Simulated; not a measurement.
# K2BrCl: one candidate structure, part 3 of 4

Where does K2BrCl go from the start given, Na2ZnGe type (Cmcm, No. 63)?

DFT PBE, scalar-relativistic, plane waves, PAW. The steps go on from the part before.

## (4) Relaxing cell and atoms

Input file input.yaml:

```yaml
crystal:
  lattice:
    - [4.2422274213, -4.8503651305, 0.0]
    - [4.2422274213, 4.8503651305, 0.0]
    - [0.0, 0.0, 8.1884511436]
  atoms:
    - { symbol: K, position: [0.1505566222, 0.3888645559, 0.25] }
    - { symbol: K, position: [0.8494433778, 0.6111354441, 0.75] }
    - { symbol: K, position: [0.3888645559, 0.1505566222, 0.75] }
    - { symbol: K, position: [0.6111354441, 0.8494433778, 0.25] }
    - { symbol: Br, position: [0.111615479, 0.888384521, 0.25] }
    - { symbol: Br, position: [0.888384521, 0.111615479, 0.75] }
    - { symbol: Cl, position: [0.5, 0.5, 0.0] }
    - { symbol: Cl, position: [0.5, 0.5, 0.5] }
basis:
  ecutwfc: 420
kpoints:
  mp_grid: { grid: [4, 4, 4] }
hamiltonian:
  xc: pbe
scf:
  occupations: { method: gaussian, width: 0.02 }
output:
  forces: true
  stress: true
  eigenvalues: true
relax:
  adjacent_minimum: "off"
  f_tol: 0.01
  max_steps: 80
  cell: { stress_tol: 0.05 }
```

The run is started by

```sh
> dft run input.yaml --threads 1 --pin off --max-ram 2560MiB --backend cpu --events-out ev --progress --plain --runs-dir out
```

Log:

```text
Warning: RAYON_NUM_THREADS=1 ignored (pool sized by the plan → 1); use --threads N
Engine: dft, aarch64-unknown-linux-gnu
Pseudopotentials: kind: paw
Pseudopotential: K, paw, valence charge 9, recommended cutoff 420 eV (normal), K.paw
Pseudopotential: Br, paw, valence charge 7, recommended cutoff 420 eV (normal), Br.paw
Pseudopotential: Cl, paw, valence charge 7, recommended cutoff 420 eV (normal), Cl.paw
Functional definition: PBE
  parameter kappa = 0.804
  parameter beta = 0.06672455060314922
  exchange = pbe_x(kappa = kappa, mu = beta*pi^2/3)
  correlation = pbe_c(beta = beta)
Crystal: 8 atoms, lattice volume = 336.977 Å³
Basis set: ecut = 420 eV, 6641 PW (Γ), exchange–correlation on 90×90×120 points (8 copies of the dense FFT grid, shifted against one another)
Bands: 40, of which v1, the nominal top of the filled ones, is band 32 counted from 1 (31 counted from 0)
Symmetry: 8 space group operations
Space group: Cmcm (ITA 63), of the structure as read, at distance tolerance 7.0e-5 Å
k-points: 21 of 64
Non-local potential: K, projectors of the file, l = 0: 3, l = 1: 2, l = 2: 2
Non-local potential: Br, projectors of the file, l = 0: 2, l = 1: 2, l = 2: 2
Non-local potential: Cl, projectors of the file, l = 0: 2, l = 1: 2, l = 2: 2
PAW form: soft (Blöchl's): semilocal exchange-correlation on the pseudo side does not see the compensation charge
PAW one-centre angular grid: K, 110 points (default); XC on 64 Gauss nodes
PAW one-centre angular grid: Br, 110 points (default); XC on 64 Gauss nodes
PAW one-centre angular grid: Cl, 110 points (default); XC on 64 Gauss nodes
Initial density: superposition of atomic densities (neutral atoms: chi_scale 0, normalization atom), corrected by the library's trained network
Initial wavefunctions: pseudopotential atomic-orbital guess
Functional: x = pbe(κ = 0.804, μ = 0.2195149727645171), c = pbe(β = 0.06672455060314922)
SCF iter   1: F=—  HF=-13890.306057 eV  |F-HF|=—  |Δ(HF+E_count)|=         —  Δρ=4.93e-4  dr2=2.31e-3  ethr=1.77e-3  ⟨swp⟩=9.1  Hψ=4474  notcnv=0  defer=1
preconditioner: auto → Resta (q_TF=auto, 2.068 Å⁻¹)  ε∞=2.3  [insulator: Δε(μ)=3.760 eV  Ē_g=13.460 eV  σ=0.020 eV  W_gap=1.00  n_scr=44 (ndim 8)  ℏωp=15.1 eV  f_vac=0.235  D(μ)=0.00/eV (n_scr^D=0)  ε∞_Penn≈2.3]
SCF iter   2: F=—  HF=-13890.305295 eV  |F-HF|=—  |Δ(HF+E_count)|=   7.62e-4  Δρ=2.21e-4  dr2=3.76e-4  ethr=3.60e-6  ⟨swp⟩=2.7  Hψ=1834  notcnv=0  defer=61
SCF iter   3: F=—  HF=-13890.305496 eV  |F-HF|=—  |Δ(HF+E_count)|=   2.02e-4  Δρ=8.07e-5  dr2=5.79e-5  ethr=5.88e-7  ⟨swp⟩=2.3  Hψ=1226  notcnv=0  defer=61
SCF iter   4: F=—  HF=-13890.305475 eV  |F-HF|=—  |Δ(HF+E_count)|=   2.11e-5  Δρ=2.28e-5  dr2=2.30e-6  ethr=9.04e-8  ⟨swp⟩=2.0  Hψ=1354  notcnv=0  defer=61
SCF iter   5: F=—  HF=-13890.305478 eV  |F-HF|=—  |Δ(HF+E_count)|=   3.07e-6  Δρ=6.28e-6  dr2=1.52e-7  ethr=3.60e-9  ⟨swp⟩=2.0  Hψ=1365  notcnv=0  defer=61
SCF iter   6: F=-13890.305479 eV  HF=-13890.305479 eV  |F-HF|=4.66e-9  |Δ(HF+E_count)|=   2.99e-7  Δρ=1.20e-6  dr2=6.47e-9  ethr=1.56e-10  ⟨swp⟩=11.1  Hψ=3884  notcnv=0
SCF 1 converged in 6 iterations: F = -13890.305479 eV  dr2 = 6.47e-9
relax step   1: F+E_penalty+E_count = -13890.30547869 eV  Δ(F+E_penalty+E_count) = +0.000e0 eV  max|allowed force component| = 1.698e-2 eV/Å  Δτ_max = 0.0000 Å  P = +0.037 GPa  Ω = 336.977 Å³  (6 SCF iters, dr2 threshold 1.00e-7 eV, accepted)
Crystal: 8 atoms, lattice volume = 337.707 Å³
Basis set: ecut = 420 eV, 6657 PW (Γ), exchange–correlation on 90×90×120 points (8 copies of the dense FFT grid, shifted against one another)
Initial density: handed on by an earlier stage of this run
Initial wavefunctions: those handed on with the density
iter 1 solved again at ethr=4.09e-6 eV; its pass at ethr=3.10e-3 eV (dr2=2.62e-3 eV) is discarded
SCF iter   1: F=—  HF=-13890.307297 eV  |F-HF|=—  |Δ(HF+E_count)|=         —  Δρ=7.82e-4  dr2=2.94e-3  ethr=4.09e-6  ⟨swp⟩=3.0  Hψ=4180  notcnv=0
preconditioner: auto → Resta (q_TF=auto, 2.068 Å⁻¹)  ε∞=2.3  [insulator: Δε(μ)=3.756 eV  Ē_g=13.458 eV  σ=0.020 eV  W_gap=1.00  n_scr=44 (ndim 8)  ℏωp=15.1 eV  f_vac=0.238  D(μ)=0.00/eV (n_scr^D=0)  ε∞_Penn≈2.3]
SCF iter   2: F=—  HF=-13890.306361 eV  |F-HF|=—  |Δ(HF+E_count)|=   9.36e-4  Δρ=2.43e-4  dr2=1.88e-4  ethr=4.09e-6  ⟨swp⟩=2.0  Hψ=1344  notcnv=0
SCF iter   3: F=—  HF=-13890.306335 eV  |F-HF|=—  |Δ(HF+E_count)|=   2.58e-5  Δρ=8.61e-5  dr2=1.44e-5  ethr=2.93e-7  ⟨swp⟩=2.0  Hψ=1344  notcnv=0
SCF iter   4: F=—  HF=-13890.306262 eV  |F-HF|=—  |Δ(HF+E_count)|=   7.24e-5  Δρ=7.89e-6  dr2=3.98e-7  ethr=2.26e-8  ⟨swp⟩=2.5  Hψ=1453  notcnv=0
SCF iter   5: F=—  HF=-13890.306263 eV  |F-HF|=—  |Δ(HF+E_count)|=   2.67e-7  Δρ=3.31e-6  dr2=4.91e-8  ethr=3.30e-11  ⟨swp⟩=7.9  Hψ=4272  notcnv=0
SCF iter   6: F=-13890.306263 eV  HF=-13890.306263 eV  |F-HF|=2.44e-9  |Δ(HF+E_count)|=   6.80e-9  Δρ=6.64e-7  dr2=1.92e-9  ethr=3.30e-11  ⟨swp⟩=4.1  Hψ=2865  notcnv=0
SCF 2 converged in 6 iterations: F = -13890.306263 eV  dr2 = 1.92e-9
relax step   2: F+E_penalty+E_count = -13890.30626265 eV  Δ(F+E_penalty+E_count) = -7.840e-4 eV  max|allowed force component| = 5.748e-3 eV/Å  Δτ_max = 0.0212 Å  P = +0.021 GPa  Ω = 337.707 Å³  energy of the carried Pulay correction = -1.242e-5 eV  (6 SCF iters, dr2 threshold 2.11e-8 eV, accepted)
Crystal: 8 atoms, lattice volume = 338.849 Å³
Basis set: ecut = 420 eV, 6673 PW (Γ), exchange–correlation on 90×90×120 points (8 copies of the dense FFT grid, shifted against one another)
iter 1 solved again at ethr=8.22e-7 eV; its pass at ethr=3.10e-3 eV (dr2=5.26e-4 eV) is discarded
SCF iter   1: F=—  HF=-13890.307010 eV  |F-HF|=—  |Δ(HF+E_count)|=         —  Δρ=3.04e-4  dr2=4.26e-4  ethr=8.22e-7  ⟨swp⟩=3.0  Hψ=4653  notcnv=0
preconditioner: auto → Resta (q_TF=auto, 2.067 Å⁻¹)  ε∞=2.3  [insulator: Δε(μ)=3.756 eV  Ē_g=13.456 eV  σ=0.020 eV  W_gap=1.00  n_scr=44 (ndim 8)  ℏωp=15.1 eV  f_vac=0.238  D(μ)=0.00/eV (n_scr^D=0)  ε∞_Penn≈2.3]
SCF iter   2: F=—  HF=-13890.306884 eV  |F-HF|=—  |Δ(HF+E_count)|=   1.26e-4  Δρ=1.09e-4  dr2=3.95e-5  ethr=6.65e-7  ⟨swp⟩=2.0  Hψ=1344  notcnv=0
SCF iter   3: F=—  HF=-13890.306907 eV  |F-HF|=—  |Δ(HF+E_count)|=   2.26e-5  Δρ=3.78e-5  dr2=4.33e-6  ethr=6.18e-8  ⟨swp⟩=2.0  Hψ=1329  notcnv=0
SCF iter   4: F=—  HF=-13890.306802 eV  |F-HF|=—  |Δ(HF+E_count)|=   1.05e-4  Δρ=4.09e-6  dr2=1.04e-7  ethr=6.76e-9  ⟨swp⟩=2.3  Hψ=1226  notcnv=0
SCF iter   5: F=-13890.306802 eV  HF=-13890.306802 eV  |F-HF|=3.17e-10  |Δ(HF+E_count)|=   8.75e-8  Δρ=1.51e-6  dr2=8.66e-9  ethr=2.22e-11  ⟨swp⟩=7.0  Hψ=4032  notcnv=0
SCF 3 converged in 5 iterations: F = -13890.306802 eV  dr2 = 8.66e-9
relax step   3: F+E_penalty+E_count = -13890.30680231 eV  Δ(F+E_penalty+E_count) = -5.397e-4 eV  max|allowed force component| = 3.604e-3 eV/Å  Δτ_max = 0.0091 Å  P = -0.006 GPa  Ω = 338.849 Å³  energy of the carried Pulay correction = -3.181e-5 eV  (5 SCF iters, dr2 threshold 1.42e-8 eV, accepted)
Crystal: 8 atoms, lattice volume = 340.175 Å³
Basis set: ecut = 420 eV, 6649 PW (Γ), exchange–correlation on 90×90×120 points (8 copies of the dense FFT grid, shifted against one another)
iter 1 solved again at ethr=6.58e-6 eV; its pass at ethr=3.10e-3 eV (dr2=4.21e-3 eV) is discarded
SCF iter   1: F=—  HF=-13890.308288 eV  |F-HF|=—  |Δ(HF+E_count)|=         —  Δρ=9.61e-4  dr2=4.15e-3  ethr=6.58e-6  ⟨swp⟩=3.2  Hψ=4782  notcnv=0
preconditioner: auto → Resta (q_TF=auto, 2.065 Å⁻¹)  ε∞=2.3  [insulator: Δε(μ)=3.758 eV  Ē_g=13.463 eV  σ=0.020 eV  W_gap=1.00  n_scr=44 (ndim 8)  ℏωp=15.1 eV  f_vac=0.242  D(μ)=0.00/eV (n_scr^D=0)  ε∞_Penn≈2.3]
SCF iter   2: F=—  HF=-13890.307031 eV  |F-HF|=—  |Δ(HF+E_count)|=   1.26e-3  Δρ=3.27e-4  dr2=3.95e-4  ethr=6.48e-6  ⟨swp⟩=2.0  Hψ=1384  notcnv=0
SCF iter   3: F=—  HF=-13890.306997 eV  |F-HF|=—  |Δ(HF+E_count)|=   3.43e-5  Δρ=1.10e-4  dr2=3.15e-5  ethr=6.17e-7  ⟨swp⟩=2.0  Hψ=1184  notcnv=0
SCF iter   4: F=—  HF=-13890.307040 eV  |F-HF|=—  |Δ(HF+E_count)|=   4.32e-5  Δρ=1.14e-5  dr2=6.94e-7  ethr=4.92e-8  ⟨swp⟩=3.0  Hψ=1683  notcnv=0
SCF iter   5: F=—  HF=-13890.306932 eV  |F-HF|=—  |Δ(HF+E_count)|=   1.08e-4  Δρ=4.22e-6  dr2=7.43e-8  ethr=1.08e-9  ⟨swp⟩=2.0  Hψ=1345  notcnv=0
SCF iter   6: F=-13890.306932 eV  HF=-13890.306932 eV  |F-HF|=2.82e-9  |Δ(HF+E_count)|=   2.96e-8  Δρ=8.78e-7  dr2=3.32e-9  ethr=1.06e-11  ⟨swp⟩=4.5  Hψ=4143  notcnv=0
SCF 4 converged in 6 iterations: F = -13890.306932 eV  dr2 = 3.32e-9
relax step   4: F+E_penalty+E_count = -13890.30693239 eV  Δ(F+E_penalty+E_count) = -1.301e-4 eV  max|allowed force component| = 8.183e-3 eV/Å  Δτ_max = 0.0172 Å  P = +0.017 GPa  Ω = 340.175 Å³  energy of the carried Pulay correction = -5.423e-5 eV  (6 SCF iters, dr2 threshold 6.79e-9 eV, accepted)
Crystal: 8 atoms, lattice volume = 340.388 Å³
Basis set: ecut = 420 eV, 6669 PW (Γ), exchange–correlation on 90×90×120 points (8 copies of the dense FFT grid, shifted against one another)
iter 1 solved again at ethr=1.21e-6 eV; its pass at ethr=3.10e-3 eV (dr2=7.73e-4 eV) is discarded
SCF iter   1: F=—  HF=-13890.307660 eV  |F-HF|=—  |Δ(HF+E_count)|=         —  Δρ=3.79e-4  dr2=6.45e-4  ethr=1.21e-6  ⟨swp⟩=2.6  Hψ=4234  notcnv=0
preconditioner: auto → Resta (q_TF=auto, 2.065 Å⁻¹)  ε∞=2.3  [insulator: Δε(μ)=3.747 eV  Ē_g=13.450 eV  σ=0.020 eV  W_gap=1.00  n_scr=44 (ndim 8)  ℏωp=15.1 eV  f_vac=0.242  D(μ)=0.00/eV (n_scr^D=0)  ε∞_Penn≈2.3]
SCF iter   2: F=—  HF=-13890.307455 eV  |F-HF|=—  |Δ(HF+E_count)|=   2.05e-4  Δρ=1.27e-4  dr2=6.23e-5  ethr=1.01e-6  ⟨swp⟩=2.2  Hψ=1227  notcnv=0
SCF iter   3: F=—  HF=-13890.307461 eV  |F-HF|=—  |Δ(HF+E_count)|=   6.77e-6  Δρ=4.14e-5  dr2=5.09e-6  ethr=9.74e-8  ⟨swp⟩=2.2  Hψ=1331  notcnv=0
SCF iter   4: F=—  HF=-13890.307362 eV  |F-HF|=—  |Δ(HF+E_count)|=   9.96e-5  Δρ=6.28e-6  dr2=2.33e-7  ethr=7.95e-9  ⟨swp⟩=2.4  Hψ=1458  notcnv=0
SCF iter   5: F=—  HF=-13890.307362 eV  |F-HF|=—  |Δ(HF+E_count)|=   1.33e-7  Δρ=2.02e-6  dr2=2.32e-8  ethr=3.64e-10  ⟨swp⟩=2.2  Hψ=1300  notcnv=0
SCF iter   6: F=—  HF=-13890.307362 eV  |F-HF|=—  |Δ(HF+E_count)|=   3.47e-8  Δρ=6.20e-7  dr2=1.68e-9  ethr=3.63e-11  ⟨swp⟩=2.0  Hψ=1344  notcnv=0
SCF iter   7: F=—  HF=-13890.307362 eV  |F-HF|=—  |Δ(HF+E_count)|=  3.33e-10  Δρ=1.88e-7  dr2=1.41e-10  ethr=2.62e-12  ⟨swp⟩=2.1  Hψ=1394  notcnv=0
SCF iter   8: F=-13890.307362 eV  HF=-13890.307362 eV  |F-HF|=0.00e0  |Δ(HF+E_count)|=  2.73e-11  Δρ=4.27e-8  dr2=6.96e-12  ethr=1.00e-12  ⟨swp⟩=4.4  Hψ=2931  notcnv=0
SCF 5 converged in 8 iterations: F = -13890.307362 eV  dr2 = 6.96e-12
relax step   5: F+E_penalty+E_count = -13890.30736187 eV  Δ(F+E_penalty+E_count) = -4.295e-4 eV  max|allowed force component| = 1.107e-3 eV/Å  Δτ_max = 0.0074 Å  P = -0.006 GPa  Ω = 340.388 Å³  energy of the carried Pulay correction = -5.782e-5 eV  (8 SCF iters, accepted)
Initial wavefunctions: pseudopotential atomic-orbital guess (no wavefunctions were taken with the density)
iter 1 solved again at ethr=4.82e-8 eV; its pass at ethr=3.10e-3 eV (dr2=3.09e-5 eV) is discarded
SCF iter   1: F=—  HF=-13890.307494 eV  |F-HF|=—  |Δ(HF+E_count)|=         —  Δρ=7.87e-6  dr2=2.66e-8  ethr=4.82e-8  ⟨swp⟩=4.0  Hψ=7157  notcnv=0
preconditioner: auto → Resta (q_TF=auto, 2.065 Å⁻¹)  ε∞=2.3  [insulator: Δε(μ)=3.749 eV  Ē_g=13.454 eV  σ=0.020 eV  W_gap=1.00  n_scr=44 (ndim 8)  ℏωp=15.1 eV  f_vac=0.241  D(μ)=0.00/eV (n_scr^D=0)  ε∞_Penn≈2.3]
SCF iter   2: F=—  HF=-13890.307412 eV  |F-HF|=—  |Δ(HF+E_count)|=   8.21e-5  Δρ=4.09e-6  dr2=7.91e-9  ethr=4.16e-11  ⟨swp⟩=3.0  Hψ=1747  notcnv=0
SCF iter   3: F=—  HF=-13890.307414 eV  |F-HF|=—  |Δ(HF+E_count)|=   2.19e-6  Δρ=2.06e-6  dr2=1.51e-9  ethr=1.24e-11  ⟨swp⟩=2.0  Hψ=1135  notcnv=0
SCF iter   4: F=-13890.307415 eV  HF=-13890.307415 eV  |F-HF|=6.64e-10  |Δ(HF+E_count)|=   7.41e-7  Δρ=1.08e-7  dr2=1.74e-11  ethr=1.00e-12  ⟨swp⟩=4.1  Hψ=3901  notcnv=0
SCF 6 converged in 4 iterations: F = -13890.307415 eV  dr2 = 1.74e-11
relax step   6: F+E_penalty+E_count = -13890.30741472 eV  Δ(F+E_penalty+E_count) = -5.285e-5 eV  max|allowed force component| = 1.108e-3 eV/Å  Δτ_max = 0.0000 Å  P = -0.007 GPa  Ω = 340.388 Å³  stress off target by 1.68e-2 GPa  SCF on the basis re-selected at this cell (its energy is not comparable with the rows above)  (4 SCF iters)
basis re-selected at this cell: Δ(F+E_penalty+E_count) = -5.285e-5 eV, ΔP = -0.000 GPa vs the last step (what re-selecting the basis moved, of the pressure what is left beyond the Pulay correction that the steps carried, after the strain that the cell walked since its last selection, with what the two solves' SCF thresholds leave and, on support functions, any second-order correction that the steps lacked; it is no measure of the basis error at this ecutwfc). This SCF's stress stands 1.68e-2 GPa from its target on what of the cell is left free (relax.cell.stress_tol is 5.00e-2 GPa) and its largest allowed force component is 1.11e-3 eV/Å (relax.f_tol is 1.00e-2 eV/Å): within both
SCF converged after 4 iterations
Free energy (F): -13890.307415 eV
Harris-Foulkes:  -13890.307415 eV  (|F-HF|=6.64e-10)
Internal energy: -13890.307415 eV  (E = F + TS)
E sigma→0 (E₀):  -13890.307415 eV
Fermi energy:    1.844562 eV
--- Per-component energies (eV) ---
  E_band       = -626.797025
  E_kinetic    = 1606.668892
  E_local      = -4008.958471  (includes V_loc(G=0)·N_el)
  E_nonlocal   = 247.624315
  E_hartree    = 1386.822970
  E_xc         = -1286.337981
  E_vxc        = -1113.638455  (∫ρ·V_xc dr)
  E_paw        = -8939.008993  (= ΣΔE_a)
  E_vpaw       = -132.139445  (= ΣTr[D̂ρ^β])
  E_aug_tail   = 0.000165  (compensation charges beyond the density's cutoff)
  E_ewald      = -2897.118312
  E_smearing   = -0.000000  (= −TS)
  E_closure    = -0.000000  (closes the sum)
  Σ components = -13890.307415   (vs F -13890.307415, Δ=0.00e0)
--- Forces (eV/Å), atoms counted from 1 ---
  atom   1  K      0.00077592    -0.00077439    -0.00000000
  atom   2  K     -0.00077592     0.00077439     0.00000000
  atom   3  K      0.00077592     0.00077439    -0.00000000
  atom   4  K     -0.00077592    -0.00077439     0.00000000
  atom   5  Br     0.00000000    -0.00110820     0.00000000
  atom   6  Br    -0.00000000     0.00110820    -0.00000000
  atom   7  Cl     0.00000000     0.00000000    -0.00000000
  atom   8  Cl     0.00000000     0.00000000     0.00000000
  max |Σ_I F_I| component: 8.67e-19 eV/Å
--- Stress (GPa, compression-positive) ---
       -0.016755       0.000000      -0.000000
        0.000000      -0.006712       0.000000
       -0.000000       0.000000       0.003965
  P = ⅓ Tr σ = -0.0065 GPa (-0.065 kbar)
--- Band table (eV; the first three rows and the last of 21) ---
  k-point 0: bands = ["-28.3566", "-28.3543", "-28.3456", "-28.3451", "-12.7181", "-12.6523", "-12.3184", "-12.2847", "-11.9307", "-11.8706", "-11.8654", "-11.8638", "-11.8580", "-11.8577", "-11.8478", "-11.8434", "-11.7919", "-11.7852", "-11.6078", "-11.6048", "-1.2297", "-0.9971", "-0.8581", "-0.8409", "-0.8086", "-0.6068", "-0.5281", "-0.4862", "-0.4599", "-0.3983", "-0.3711", "-0.0564", "3.7191", "5.9513", "6.2585", "6.4568", "6.5139", "6.6530", "6.8226", "6.9701"]
  k-point 1: bands = ["-28.3562", "-28.3546", "-28.3455", "-28.3452", "-12.7079", "-12.6614", "-12.3143", "-12.2902", "-11.9237", "-11.8754", "-11.8750", "-11.8746", "-11.8531", "-11.8522", "-11.8453", "-11.8449", "-11.7910", "-11.7862", "-11.6037", "-11.6017", "-1.1501", "-0.9740", "-0.8634", "-0.8577", "-0.8384", "-0.5497", "-0.5337", "-0.4835", "-0.4770", "-0.4648", "-0.3635", "-0.1393", "3.9843", "5.4392", "6.1976", "6.4786", "6.4981", "6.5723", "6.8311", "7.0115"]
  k-point 2: bands = ["-28.3554", "-28.3554", "-28.3454", "-28.3454", "-12.6841", "-12.6841", "-12.3030", "-12.3030", "-11.9024", "-11.9024", "-11.8791", "-11.8791", "-11.8493", "-11.8493", "-11.8446", "-11.8446", "-11.7886", "-11.7886", "-11.5991", "-11.5991", "-0.9791", "-0.9791", "-0.9185", "-0.9185", "-0.7332", "-0.7332", "-0.4752", "-0.4752", "-0.4709", "-0.4709", "-0.2963", "-0.2963", "4.6451", "4.6451", "6.2460", "6.2460", "6.4958", "6.4958", "6.9746", "6.9746"]
  k-point 20: bands = ["-28.3543", "-28.3543", "-28.3463", "-28.3463", "-12.7068", "-12.7068", "-12.6260", "-12.6260", "-11.8906", "-11.8906", "-11.8598", "-11.8598", "-11.8371", "-11.8371", "-11.7769", "-11.7769", "-11.6086", "-11.6086", "-11.4515", "-11.4515", "-1.1961", "-1.1961", "-1.0645", "-1.0645", "-0.7713", "-0.7713", "-0.6349", "-0.6349", "-0.5710", "-0.5710", "-0.3043", "-0.3043", "5.7344", "5.7344", "6.4908", "6.4908", "6.5055", "6.5055", "6.8933", "6.8933"]
--- Relaxed structure (5 steps of the walk, 5 accepted, 1 SCFs on fresh bases) ---
  F+E_penalty+E_count = -13890.30741472 eV   max|allowed force component| = 1.108e-3 eV/Å   (the final SCF, on the basis selected at the relaxed cell)
  cell:  # Å, volume = 340.3877 Å³
    - [4.260476964915006, -4.813840285059668, -6.931625012547792e-34]
    - [4.260476964915006, 4.813840285059668, 4.143164684450958e-34]
    - [-1.558049425544563e-34, 9.348303882245109e-34, 8.298391519013954]
  atoms:
    - { symbol: K, position: [0.15159543078093177, 0.39265985198409403, 0.24999999999999997] }
    - { symbol: K, position: [0.8484045692190685, 0.6073401480159062, 0.7500000000000001] }
    - { symbol: K, position: [0.39265985198409403, 0.15159543078093177, 0.7500000000000001] }
    - { symbol: K, position: [0.6073401480159062, 0.8484045692190685, 0.24999999999999997] }
    - { symbol: Br, position: [0.1074177674087109, 0.8925822325912891, 0.24999999999999997] }
    - { symbol: Br, position: [0.8925822325912891, 0.1074177674087109, 0.7500000000000001] }
    - { symbol: Cl, position: [0.5, 0.5, 4.777484145699487e-36] }
    - { symbol: Cl, position: [0.5, 0.5, 0.49999999999999994] }
```

It took 1.8 min on 1 thread of Arm Neoverse V1, shared host; peak memory 0.6 GiB.

Step by step:

```
step  E - E(step 1) (eV/cell)  largest force component (eV/Å)  pressure (GPa)  volume (Å³)
   1                   0.0000                          0.0170            0.04       336.98
   2                  -0.0008                          0.0057            0.02       337.71
   3                  -0.0013                          0.0036           -0.01       338.85
   4                  -0.0015                          0.0082            0.02       340.18
   5                  -0.0019                          0.0011           -0.01       340.39
   6                  -0.0019                          0.0011           -0.01       340.39
```

Step 1 is the start. Step 6 repeats the geometry before it on a plane-wave basis chosen anew for that cell, so its energy need not be comparable with the rows above.

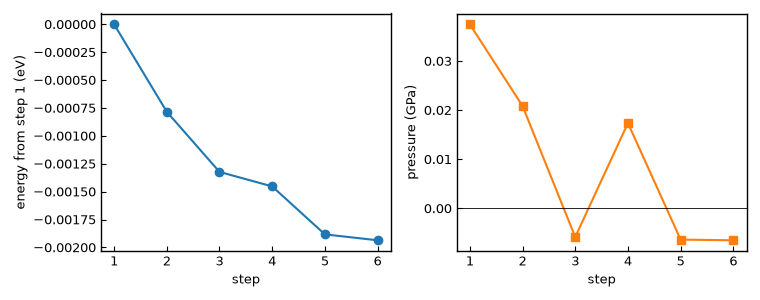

Energy and pressure along the relaxation.

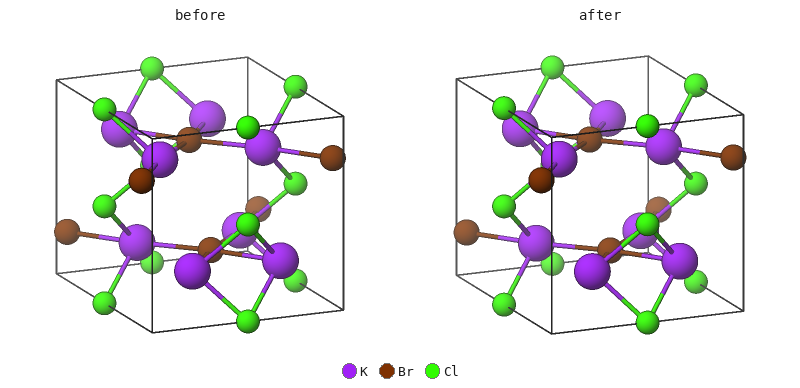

Before and after, at one scale.

Lengths and angles in the start's conventional setting:

|  | before | after | change |
| --- | --- | --- | --- |
| a (Å) | 8.484 | 8.521 | +0.4 % |
| b (Å) | 9.701 | 9.628 | -0.8 % |
| c (Å) | 8.188 | 8.298 | +1.3 % |
| volume (Å³/atom) | 42.12 | 42.55 | +1.0 % |
| shortest distance (Å) | 3.057 | 3.069 | +0.4 % |
| space group (0.01 Å) | Cmcm | Cmcm | same |

Forces and stress were held to the start's 8 operations: a distortion of lower symmetry was not tested.

(Continued in part 4 of 4.)
